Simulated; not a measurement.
The structure in question:

```
Ta Ge H
1.0
     4.52896   -0.50801   -1.24587
     0.14495    3.67906   -0.44135
     0.33614    0.30005    5.02509
Ta Ge H
2 2 2
Direct
  0.00000 0.00000 0.00000
  0.46709 0.35516 0.79937
  0.30539 0.57500 0.31425
  0.63351 0.10191 0.34297
  0.01040 0.32289 0.59201
  0.55589 0.86421 0.00785
```

Question: What crystal do these data define?

Answer: The material is TaGeH. The atoms as placed leave only P1. The atoms show no order inside the cell. One cell contains 2 Ta, 2 Ge, 2 H, 6 atoms in all. Neighbours within bonding distance: Ta 9, Ge 6 and H 2 to 4 (mean 3.0). Some metal-metal contacts may not be counted.

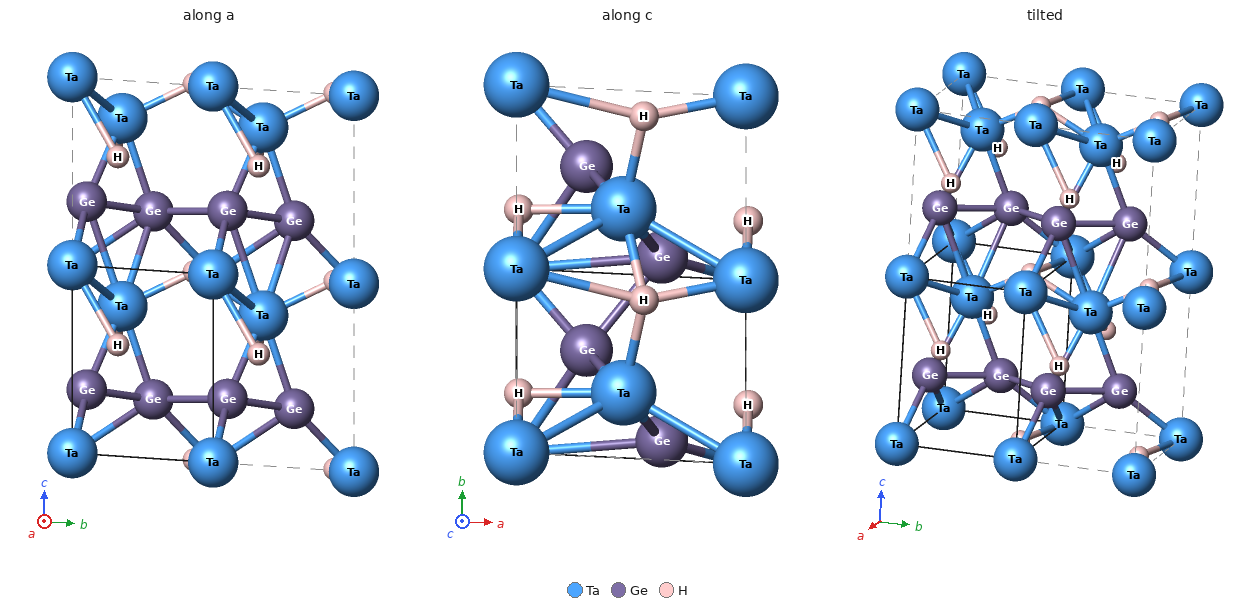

The image is a ball-and-stick drawing of a crystal, viewed along the a axis, along the c axis and slightly off an axis. The picture spans 1×2×2 cells, one simulation cell being drawn with solid lines.

Provenance: a made-up disordered cell; not relaxed. It went into a calculation with the program.

At this level of theory the cell isn't at rest (force components up to 2.2 eV/Å), so its distances can differ from those at equilibrium, the more so the softer the solid.

Timing: the run behind this (6 atoms in its input) took 1.7 min on one thread (processor not recorded). The program was a development build.
